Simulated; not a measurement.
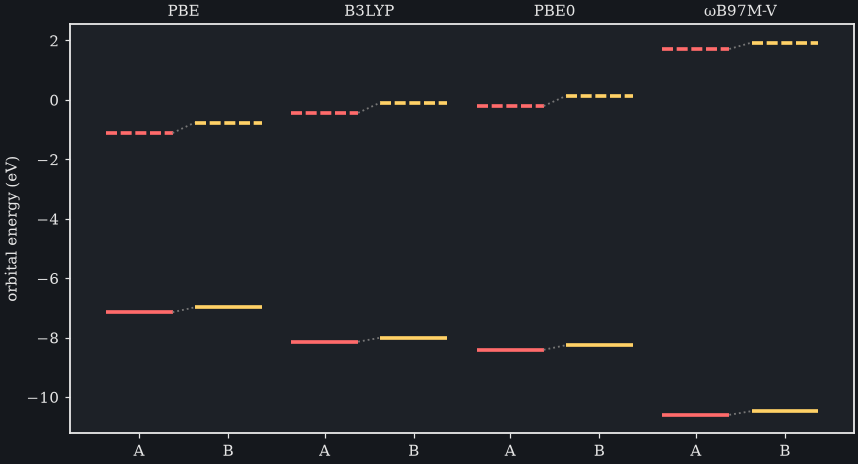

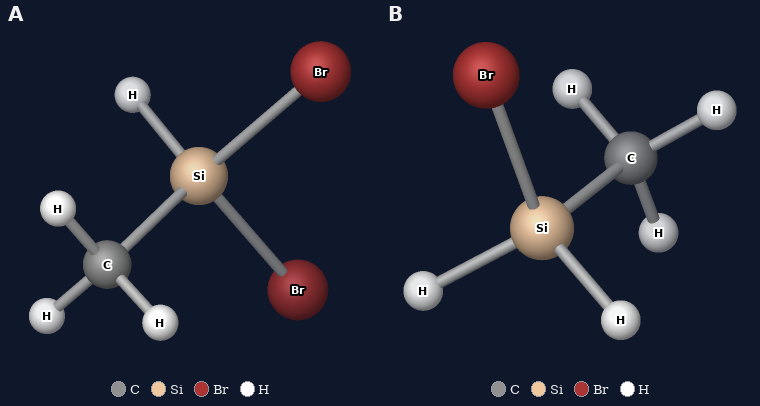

One change: A, CH₄Br₂Si (SMILES C[SiH](Br)Br), becomes B, CH₅BrSi (SMILES C[SiH2]Br). Br on Si is replaced by H. HOMO (solid) and LUMO (dashed) computed in def2-TZVPP at PBE0-D4/def2-TZVP geometries, both minima by their frequencies, gas phase. Empty levels above zero depend strongly on the basis.

Q: What does the change do to HOMO and LUMO?

A: PBE: the HOMO rises by 0.16 eV, the LUMO rises by 0.35 eV, and the separation goes from 6.03 to 6.22 eV. B3LYP: the HOMO rises by 0.13 eV, the LUMO rises by 0.35 eV, and the separation goes from 7.70 to 7.92 eV. PBE0: the HOMO rises by 0.16 eV, the LUMO rises by 0.34 eV, and the separation goes from 8.21 to 8.39 eV. ωB97M-V: the HOMO rises by 0.12 eV, the LUMO rises by 0.22 eV, and the separation goes from 12.31 to 12.40 eV.

Q: Do the functionals agree on the effect?

A: They agree on the direction for both levels; the HOMO shift lies between 0.12 and 0.16 eV and the LUMO shift between 0.22 and 0.35 eV, while the separations themselves differ by up to 6.3 eV between functionals.
